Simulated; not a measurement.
## BSiH$_{5}$ClF: nudged elastic band

- system: BSiH$_{5}$ClF
- method: RHF/def2-SVP

It belongs to a series of runs on one base structure; here: band between the two ends. Figures and captions count atoms from 1; the log counts them from 0 in places.

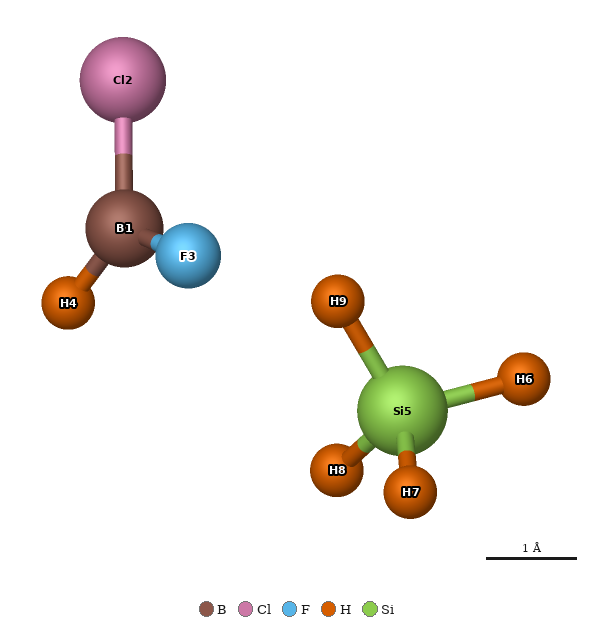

*The input geometry (ball-and-stick view, seen at a tilt; atoms are numbered from 1 in the order of the input).*

## Input
```yaml
crystal:
  periodic: [false, false, false]
  atoms:
    - { symbol: B, position_ang: [0.050619, -1.171295, -0.093604] }
    - { symbol: Cl, position_ang: [-0.106757, -2.062789, 1.409077] }
    - { symbol: F, position_ang: [1.236616, -1.011476, -0.606126] }
    - { symbol: H, position_ang: [-0.904751, -0.722093, -0.639859] }
    - { symbol: Si, position_ang: [0.074313, 3.237885, 1.207651] }
    - { symbol: H, position_ang: [0.762294, 3.994895, 2.278016] }
    - { symbol: H, position_ang: [0.815183, 3.388375, -0.065837] }
    - { symbol: H, position_ang: [-1.305254, 3.750478, 1.041318] }
    - { symbol: H, position_ang: [0.020237, 1.802818, 1.576065] }
basis:
  gaussian: { orbitals: def2-SVP }
hamiltonian:
  xc: hf
neb:
  order_check: false
  images: 5
  f_tol: 0.05
  max_iterations: 60
  final_atoms:
    - { symbol: B, position_ang: [0.1884718, 0.72589806, -0.30228826] }
    - { symbol: Cl, position_ang: [-0.67897209, -0.62453246, 2.63444789] }
    - { symbol: F, position_ang: [1.26282205, -0.00752448, -0.06260831] }
    - { symbol: H, position_ang: [-0.64103134, 0.23367096, -1.01929523] }
    - { symbol: Si, position_ang: [0.0342396, 2.61712625, 0.48015217] }
    - { symbol: H, position_ang: [0.94787666, 2.81601038, 1.63246256] }
    - { symbol: H, position_ang: [0.38724697, 3.60585181, -0.57468034] }
    - { symbol: H, position_ang: [-1.36097677, 2.88439465, 0.91003569] }
    - { symbol: H, position_ang: [0.50282313, -1.04409717, 2.40847482] }
  initial_path:
    images:
      - { positions_ang: [[0.050619, -1.171295, -0.093604], [-0.106757, -2.062789, 1.409077], [1.236616, -1.011476, -0.606126], [-0.904751, -0.722093, -0.639859], [0.074313, 3.237885, 1.207651], [0.762294, 3.994895, 2.278016], [0.815183, 3.388375, -0.065837], [-1.305254, 3.750478, 1.041318], [0.020237, 1.802818, 1.576065]] }
      - { positions_ang: [[0.04473196, -0.78311445, -0.05912571], [-0.075343, -1.37109602, 1.67914498], [1.22083176, -0.67258974, -0.61296342], [-0.93148786, -0.49065123, -0.62860133], [0.07841817, 2.86971723, 1.03915607], [0.71970538, 3.39483456, 2.2033599], [0.85264033, 3.23097314, -0.11019144], [-1.29254358, 3.3936954, 0.92791198], [0.02554683, 1.6350291, 1.66800996]] }
      - { positions_ang: [[0.03884493, -0.39493389, -0.02464742], [-0.04392899, -0.67940304, 1.94921296], [1.20504753, -0.33370348, -0.61980084], [-0.95822473, -0.25920945, -0.61734366], [0.08252334, 2.50154946, 0.87066114], [0.67711676, 2.79477412, 2.1287038], [0.89009767, 3.07357127, -0.15454588], [-1.27983317, 3.03691281, 0.81450597], [0.03085667, 1.4672402, 1.75995492]] }
      - { positions_ang: [[0.03295789, -0.00675334, 0.00983088], [-0.01251499, 0.01228994, 2.21928094], [1.18926329, 0.00518279, -0.62663826], [-0.98496159, -0.02776768, -0.60608599], [0.08662851, 2.13338169, 0.70216622], [0.63452813, 2.19471368, 2.05404769], [0.927555, 2.91616941, -0.19890031], [-1.26712275, 2.68013021, 0.70109995], [0.0361665, 1.2994513, 1.85189988]] }
      - { positions_ang: [[0.08479586, 0.23746379, -0.09420883], [-0.23466736, -0.19998419, 2.35766992], [1.21378288, 0.00094703, -0.43862828], [-0.87031817, 0.05937853, -0.7438224], [0.06916554, 2.29462988, 0.62816153], [0.73897764, 2.40181258, 1.91351932], [0.74745232, 3.14606354, -0.32416032], [-1.29840742, 2.74821836, 0.7707452], [0.19171871, 0.51826848, 2.03742486]] }
      - { positions_ang: [[0.13663383, 0.48168092, -0.19824854], [-0.45681973, -0.41225833, 2.49605891], [1.23830246, -0.00328872, -0.25061829], [-0.75567476, 0.14652475, -0.88155881], [0.05170257, 2.45587806, 0.55415685], [0.84342715, 2.60891148, 1.77299094], [0.56734965, 3.37595768, -0.44942033], [-1.32969209, 2.81630651, 0.84039044], [0.34727092, -0.26291435, 2.22294984]] }
      - { positions_ang: [[0.1884718, 0.72589806, -0.30228826], [-0.67897209, -0.62453246, 2.63444789], [1.26282205, -0.00752448, -0.06260831], [-0.64103134, 0.23367096, -1.01929523], [0.0342396, 2.61712625, 0.48015217], [0.94787666, 2.81601038, 1.63246256], [0.38724697, 3.60585181, -0.57468034], [-1.36097677, 2.88439465, 0.91003569], [0.50282313, -1.04409717, 2.40847482]] }
```

Machine: 1 thread of Arm Neoverse V1, 24 GiB of memory available, shared host.

Run as:
```bash
dft run input.yaml --threads 1 --pin off --max-ram 2048MiB --backend cpu --events-out ev --progress --plain --runs-dir out
```

## The program's output
```
Engine: dft, aarch64-unknown-linux-gnu
Functional definition: HF
  exchange = exact_x
  correlation = 0
925 factors; integrals over basis functions are off by at most 2.3e-4 eV
mean field evaluation 1: about -23813.7836 eV, gradient 2.5e1 eV
mean field evaluation 2: about -23813.8752 eV, gradient 2.6e1 eV
mean field evaluation 4: about -23815.6998 eV, gradient 2.7e0 eV
mean field evaluation 8: about -23815.7375 eV, gradient 1.4e-1 eV
mean field -23815.73760670 eV, -875.2122141595 hartree, gradient 4.4e-5 eV, S^2 0.000000; 0 other end points of the search recorded, 0 dependent functions left out
the calculation of the forces begins
reference -23815.73760670 eV, -875.2122141595 hartree; 25, 25 occupied and 64, 64 virtual orbitals, 925 factors
926 factors; integrals over basis functions are off by at most 6.8e-4 eV
mean field evaluation 16: about -23814.3066 eV, gradient 3.0e0 eV
mean field -23814.34832749 eV, -875.1611590901 hartree, gradient 5.7e-5 eV, S^2 0.000000; 0 other end points of the search recorded, 0 dependent functions left out
[... from here on the field's lines of each further geometry are left out, up to the last ...]
NEB iter   1: max|band force component| = 4.545e1 eV/Å  barrier→ = 9.2073 eV  barrier← = 7.8180 eV  Δτ_max = 0.2000 Å  (247 SCF iters)
NEB iter   2: max|band force component| = 7.859e0 eV/Å  barrier→ = 4.9434 eV  barrier← = 3.5541 eV  Δτ_max = 0.2000 Å  (172 SCF iters)
NEB iter   3: max|band force component| = 4.760e0 eV/Å  barrier→ = 3.9126 eV  barrier← = 2.5233 eV  Δτ_max = 0.2000 Å  (166 SCF iters)
NEB iter   4: max|band force component| = 9.463e-1 eV/Å  barrier→ = 3.9102 eV  barrier← = 2.5209 eV  Δτ_max = 0.1980 Å  (173 SCF iters)
NEB iter   5: max|band force component| = 2.258e0 eV/Å  barrier→ = 4.1295 eV  barrier← = 2.7403 eV  Δτ_max = 0.1000 Å  (161 SCF iters)
NEB iter   6: max|band force component| = 1.109e0 eV/Å  barrier→ = 4.0708 eV  barrier← = 2.6815 eV  Δτ_max = 0.1976 Å  (161 SCF iters)
NEB iter   7: max|band force component| = 1.106e0 eV/Å  barrier→ = 3.8346 eV  barrier← = 2.4453 eV  Δτ_max = 0.1005 Å  (159 SCF iters)
NEB iter   8: max|band force component| = 1.166e0 eV/Å  barrier→ = 3.5414 eV  barrier← = 2.1522 eV  Δτ_max = 0.0510 Å  (166 SCF iters)
NEB iter   9: max|band force component| = 1.035e0 eV/Å  barrier→ = 3.3727 eV  barrier← = 1.9834 eV  Δτ_max = 0.0501 Å  (164 SCF iters)
NEB iter  10: max|band force component| = 9.008e-1 eV/Å  barrier→ = 3.2344 eV  barrier← = 1.8451 eV  CI = image 3  Δτ_max = 0.0502 Å  (164 SCF iters)
NEB iter  11: max|band force component| = 1.085e0 eV/Å  barrier→ = 3.3851 eV  barrier← = 1.9959 eV  CI = image 3  Δτ_max = 0.0251 Å  (164 SCF iters)
NEB iter  12: max|band force component| = 1.338e0 eV/Å  barrier→ = 3.4083 eV  barrier← = 2.0190 eV  CI = image 3  Δτ_max = 0.0501 Å  (168 SCF iters)
NEB iter  13: max|band force component| = 1.327e0 eV/Å  barrier→ = 3.3324 eV  barrier← = 1.9431 eV  CI = image 3  Δτ_max = 0.0997 Å  (167 SCF iters)
NEB iter  14: max|band force component| = 1.610e0 eV/Å  barrier→ = 3.2080 eV  barrier← = 1.8187 eV  CI = image 3  Δτ_max = 0.0503 Å  (166 SCF iters)
NEB iter  15: max|band force component| = 7.748e-1 eV/Å  barrier→ = 3.1579 eV  barrier← = 1.7686 eV  CI = image 3  Δτ_max = 0.0990 Å  (165 SCF iters)
NEB iter  16: max|band force component| = 1.250e0 eV/Å  barrier→ = 3.1266 eV  barrier← = 1.7373 eV  CI = image 3  Δτ_max = 0.0500 Å  (164 SCF iters)
NEB iter  17: max|band force component| = 4.975e-1 eV/Å  barrier→ = 3.1280 eV  barrier← = 1.7387 eV  CI = image 3  Δτ_max = 0.0994 Å  (165 SCF iters)
NEB iter  18: max|band force component| = 5.195e-1 eV/Å  barrier→ = 3.1262 eV  barrier← = 1.7369 eV  CI = image 3  Δτ_max = 0.0502 Å  (162 SCF iters)
NEB iter  19: max|band force component| = 9.107e-1 eV/Å  barrier→ = 3.1255 eV  barrier← = 1.7362 eV  CI = image 3  Δτ_max = 0.0251 Å  (167 SCF iters)
NEB iter  20: max|band force component| = 3.851e-1 eV/Å  barrier→ = 3.1249 eV  barrier← = 1.7356 eV  CI = image 3  Δτ_max = 0.0499 Å  (169 SCF iters)
NEB iter  21: max|band force component| = 1.197e-1 eV/Å  barrier→ = 3.1245 eV  barrier← = 1.7352 eV  CI = image 3  Δτ_max = 0.0559 Å  (172 SCF iters)
NEB iter  22: max|band force component| = 1.431e-1 eV/Å  barrier→ = 3.1242 eV  barrier← = 1.7349 eV  CI = image 3  Δτ_max = 0.0280 Å  (170 SCF iters)
NEB iter  23: max|band force component| = 7.908e-2 eV/Å  barrier→ = 3.1241 eV  barrier← = 1.7348 eV  CI = image 3  Δτ_max = 0.0280 Å  (170 SCF iters)
NEB iter  24: max|band force component| = 1.024e-1 eV/Å  barrier→ = 3.1239 eV  barrier← = 1.7346 eV  CI = image 3  Δτ_max = 0.0140 Å  (171 SCF iters)
NEB iter  25: max|band force component| = 6.721e-2 eV/Å  barrier→ = 3.1236 eV  barrier← = 1.7344 eV  CI = image 3  Δτ_max = 0.0070 Å  (172 SCF iters)
NEB iter  26: max|band force component| = 1.423e-1 eV/Å  barrier→ = 3.1235 eV  barrier← = 1.7342 eV  CI = image 3  Δτ_max = 0.0035 Å  (158 SCF iters)
NEB iter  27: max|band force component| = 5.241e-2 eV/Å  barrier→ = 3.1234 eV  barrier← = 1.7341 eV  CI = image 3  Δτ_max = 0.0070 Å  (148 SCF iters)
NEB iter  28: max|band force component| = 2.110e-2 eV/Å  barrier→ = 3.1232 eV  barrier← = 1.7339 eV  CI = image 3  Δτ_max = 0.0140 Å  (348 SCF iters)
the calculation of the forces begins
reference -23812.61466621 eV, -875.0974482132 hartree; 25, 25 occupied and 64, 64 virtual orbitals, 927 factors
927 factors; integrals over basis functions are off by at most 1.2e-3 eV
mean field -23812.61466621 eV, -875.0974482132 hartree, gradient 8.2e-5 eV, S^2 0.000000; 1 other end points of the search recorded, 0 dependent functions left out
the calculation of the forces begins
reference -23812.61466621 eV, -875.0974482132 hartree; 25, 25 occupied and 64, 64 virtual orbitals, 927 factors
NEB iter  29: max|band force component| = 2.287e-2 eV/Å  barrier→ = 3.1229 eV  barrier← = 1.7337 eV  CI = image 3  Δτ_max = 0.0000 Å  (72 SCF iters)
```

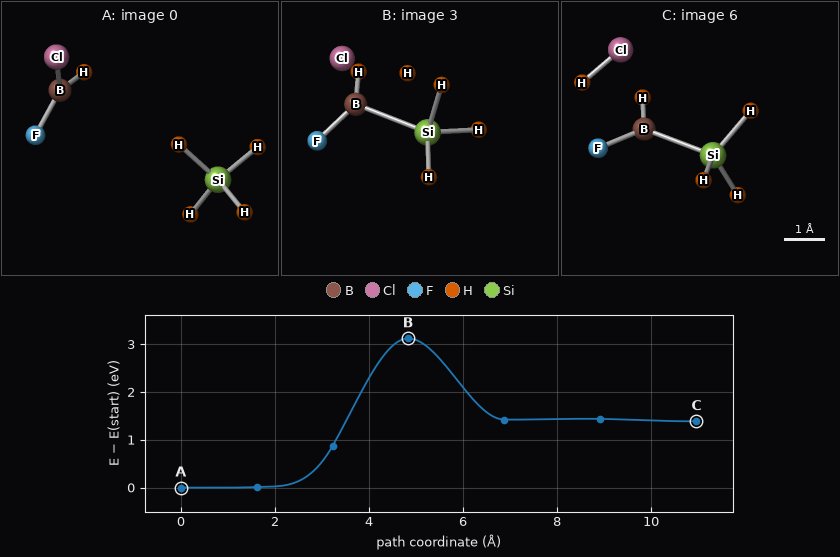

*Images of the last band (counted from 0; ball-and-stick, seen at a tilt) above the energy along the path; the line is a cubic interpolation that uses the forces.*

The highest image is number 3, 3.123 eV above the start and 1.734 eV above the end (the climbing image); the end lies 1.389 eV above the start. A further maximum stands at image 5, 1.438 eV from the start, so the path isn't one elementary step. The path is 10.96 Å long. The band converged in 29 iterations.

```
Total energy: -23812.61466621 eV, -875.0974482132 hartree
Atom 0 at    -0.032869     0.202311    -0.034161 Å, force    -0.005695     0.015288     0.011903 eV/Å
Atom 1 at     0.680596    -0.331475     1.909854 Å, force    -0.004476    -0.006692    -0.000668 eV/Å
Atom 2 at     0.890013    -0.187487    -0.930018 Å, force     0.006398    -0.006527    -0.004492 eV/Å
Atom 3 at    -1.118927    -0.302912    -0.080564 Å, force     0.001080    -0.003387    -0.004717 eV/Å
Atom 4 at    -0.003169     2.231035     0.419769 Å, force     0.002558    -0.001528    -0.010444 eV/Å
Atom 5 at    -0.093489     2.149911     2.085207 Å, force     0.000822     0.012649    -0.002334 eV/Å
Atom 6 at     1.260700     2.994688     0.344276 Å, force    -0.002097     0.002044     0.000167 eV/Å
Atom 7 at    -1.139471     3.166797     0.258260 Å, force    -0.004435    -0.001119     0.002988 eV/Å
Atom 8 at     0.199116     1.283931     2.134079 Å, force     0.005845    -0.010728     0.007599 eV/Å
Dipole moment:    -0.280207     0.862989     0.119908 e Å
this run last wrote the band of iteration 29 to [file]; this run last wrote the band within `neb.f_tol` of iteration 28 to [file]
```

## The last band as extended XYZ (Å, eV, eV/Å)
```
9
Properties=species:S:1:pos:R:3:forces:R:3 image=0 energy=-23815.73761
B     0.0506   -1.1713   -0.0936    0.0049  -0.0026   0.0054
Cl   -0.1068   -2.0628    1.4091    0.0001   0.0013   0.0015
F     1.2366   -1.0115   -0.6061   -0.0016   0.0011  -0.0015
H    -0.9048   -0.7221   -0.6399   -0.0035   0.0001  -0.0054
Si    0.0743    3.2379    1.2077    0.0002   0.0068   0.0012
H     0.7623    3.9949    2.2780   -0.0015  -0.0051  -0.0021
H     0.8152    3.3884   -0.0658   -0.0003  -0.0006   0.0012
H    -1.3053    3.7505    1.0413    0.0018  -0.0007   0.0009
H     0.0202    1.8028    1.5761   -0.0002  -0.0004  -0.0012
9
Properties=species:S:1:pos:R:3:forces:R:3 image=1 energy=-23815.72564
B    -0.0675   -0.8689    0.0194    0.0176  -0.0189   0.0083
Cl    0.4545   -1.7348    1.4545   -0.0233  -0.0260  -0.0198
F     0.8373   -0.4399   -0.8135    0.0051   0.0053  -0.0197
H    -1.2197   -0.6777   -0.2012   -0.0033  -0.0307   0.0119
Si    0.1303    2.9916    1.1279   -0.0086   0.0172  -0.0084
H     0.3608    3.7350    2.3850    0.0007   0.0402   0.0148
H     1.3001    3.1327    0.2336    0.0112   0.0032  -0.0013
H    -1.0808    3.5071    0.4488    0.0031   0.0073   0.0055
H    -0.0727    1.5617    1.4522   -0.0025   0.0024   0.0087
9
Properties=species:S:1:pos:R:3:forces:R:3 image=2 energy=-23814.86463
B    -0.0549   -0.3141    0.1748    0.1071  -0.7128   0.2702
Cl    0.6664   -0.9597    1.6805    0.0294  -0.8188  -0.2885
F     0.7295   -0.1217   -0.8556    0.0112   0.1719   0.1381
H    -1.2334   -0.2474    0.0349    0.0224  -0.0258   0.0606
Si    0.1055    2.6056    0.9321    0.0758   0.5216   0.6978
H     0.0894    2.9712    2.3445    0.1063   1.0983   0.3580
H     1.3759    2.9115    0.2535    0.0208   0.0093  -0.0538
H    -1.0568    3.1473    0.2067   -0.0503  -0.1329  -0.1088
H     0.0208    1.2141    1.3353   -0.3227  -0.1107  -1.0735
9
Properties=species:S:1:pos:R:3:forces:R:3 image=3 energy=-23812.61467
B    -0.0329    0.2023   -0.0342   -0.0057   0.0153   0.0119
Cl    0.6806   -0.3315    1.9099   -0.0045  -0.0067  -0.0007
F     0.8900   -0.1875   -0.9300    0.0064  -0.0065  -0.0045
H    -1.1189   -0.3029   -0.0806    0.0011  -0.0034  -0.0047
Si   -0.0032    2.2310    0.4198    0.0026  -0.0015  -0.0104
H    -0.0935    2.1499    2.0852    0.0008   0.0126  -0.0023
H     1.2607    2.9947    0.3443   -0.0021   0.0020   0.0002
H    -1.1395    3.1668    0.2583   -0.0044  -0.0011   0.0030
H     0.1991    1.2839    2.1341    0.0058  -0.0107   0.0076
9
Properties=species:S:1:pos:R:3:forces:R:3 image=4 energy=-23814.31458
B    -0.1801    0.5542   -0.4126   -0.0023   0.0036  -0.0017
Cl    0.9635   -0.6594    2.5092    0.0093   0.0068   0.0091
F     0.7991    0.0706   -1.1477   -0.0031   0.0003  -0.0047
H    -1.1572   -0.1355   -0.2925   -0.0034   0.0026  -0.0009
Si   -0.0392    2.4380    0.3952   -0.0021   0.0022  -0.0014
H    -0.5247    2.4231    1.8016   -0.0072   0.0041  -0.0055
H     1.3480    2.9633    0.3787    0.0029  -0.0045   0.0055
H    -0.9112    3.3728   -0.3646    0.0023   0.0021  -0.0085
H     0.3444    0.1797    3.2394    0.0037  -0.0171   0.0082
9
Properties=species:S:1:pos:R:3:forces:R:3 image=5 energy=-23814.29967
B     0.0058    0.6573   -0.4730    0.0031  -0.0012   0.0000
Cl   -0.1503   -0.9608    2.5732   -0.0027   0.0059   0.0077
F     1.1519    0.1102   -0.8236    0.0025  -0.0011   0.0051
H    -0.9896    0.0302   -0.7151    0.0008   0.0027  -0.0030
Si    0.0180    2.5232    0.3951   -0.0006   0.0012  -0.0001
H     0.4039    2.4134    1.8277    0.0069   0.0019  -0.0013
H     1.0003    3.4139   -0.2745   -0.0040   0.0036  -0.0064
H    -1.3229    3.1564    0.3270   -0.0031  -0.0025   0.0044
H     0.5253   -0.1370    3.2698   -0.0030  -0.0104  -0.0065
9
Properties=species:S:1:pos:R:3:forces:R:3 image=6 energy=-23814.34833
B     0.1885    0.7259   -0.3023   -0.0065   0.0007  -0.0036
Cl   -0.6790   -0.6245    2.6344    0.0274  -0.0082  -0.0069
F     1.2628   -0.0075   -0.0626    0.0029  -0.0018   0.0038
H    -0.6410    0.2337   -1.0193    0.0024   0.0013  -0.0004
Si    0.0342    2.6171    0.4802   -0.0003   0.0023   0.0040
H     0.9479    2.8160    1.6325    0.0004  -0.0005  -0.0017
H     0.3872    3.6059   -0.5747   -0.0012  -0.0013  -0.0010
H    -1.3610    2.8844    0.9100    0.0018  -0.0015   0.0003
H     0.5028   -1.0441    2.4085   -0.0269   0.0090   0.0056
```

## Results in brief

- outcome: converged
- highest image above the start: 3.123 eV
- highest image above the end: 1.734 eV
- wall time: 3.8 min
- peak memory: 0.16 GiB

## Remarks

Whether the highest image is a saddle point, and of what order, was not checked.
